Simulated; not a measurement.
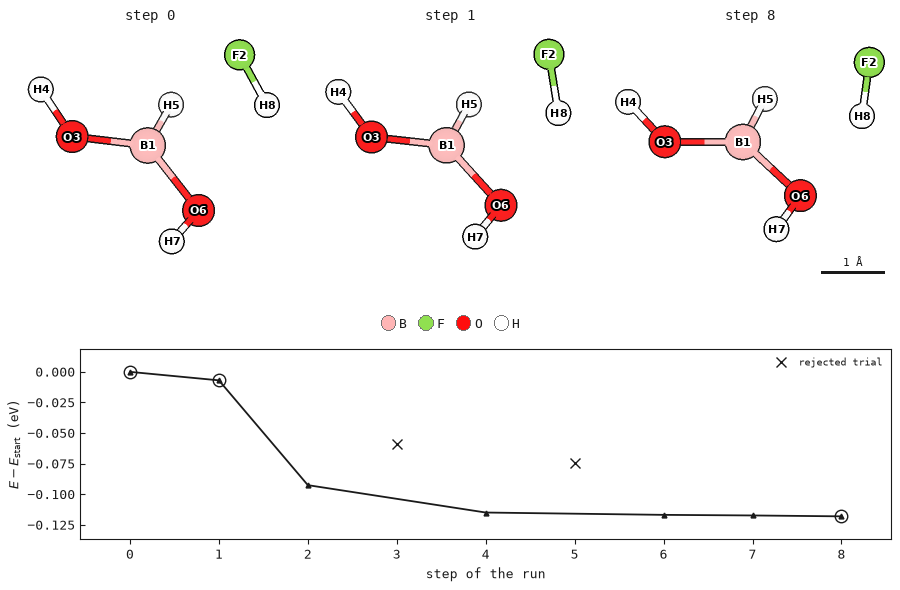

Frames of a relaxation of BH₄O₂F, marked on the history of the run. Style: ball-and-stick. Shown at a tilt.

The run was meant to prepare an end point of a later path (reaction) calculation, from a guessed geometry; whether the relaxed structure still is that end point isn't judged here.

Computed with RKS B3LYP-D4/def2-SVP.

Input file:
```yaml
crystal:
  periodic: [false, false, false]
  atoms:
    - { symbol: B, position_ang: [0.116872, 0.461022, -0.203447] }
    - { symbol: F, position_ang: [-0.125321, -0.418056, 2.154062] }
    - { symbol: O, position_ang: [1.344957, -0.000274, -0.550962] }
    - { symbol: H, position_ang: [1.333392, -0.885934, -0.931213] }
    - { symbol: H, position_ang: [-0.915144, -0.103403, -0.459635] }
    - { symbol: O, position_ang: [0.030765, 1.717459, 0.380875] }
    - { symbol: H, position_ang: [0.914952, 2.101624, 0.480206] }
    - { symbol: H, position_ang: [-0.388572, 0.472264, 2.148614] }
basis:
  gaussian: { orbitals: def2-SVP }
hamiltonian:
  xc: b3lyp
  dispersion: d4
relax:
  f_tol: 0.03
  max_steps: 50
output:
  orbitals: {}
```

Run as
```bash
dft run input.yaml --threads 1 --pin off --max-ram 2048MiB --backend cpu --events-out ev --progress --plain --runs-dir out
```

Describe the path.

Answer. The largest move after the best rigid fit is that of F2, 0.51 Å. Largest moves by element: F 0.51 Å, H 0.34 Å, O 0.26 Å, B 0.10 Å. Among the contacts that change: B1–O6 1.388 → 1.374 Å, F2–H8 0.928 → 0.938 Å. After 6 accepted moves (8 points after the start) the energy has fallen by 0.118 eV. Largest force component: 0.74 eV/Å at the start, 0.021 eV/Å at the end. The line search rejected the trial steps at points 3, 5 of the run, counted from 0. From step 0 to 1: H8 moves most (0.19 Å), energy −0.007 eV. From step 1 to 8: F2 moves most (0.36 Å), energy −0.111 eV.

Limits of the set-up: the start holds two separate molecules, 2.2 Å apart at their closest, whose relative position is a soft coordinate.

The B3LYP-D4/def2-SVP relaxation behind this (8 atoms in its input) took 26 s (wall time) on one thread of Arm Neoverse V1, with a peak memory of 0.14 GiB. The host was shared with other jobs. The program was a development build.
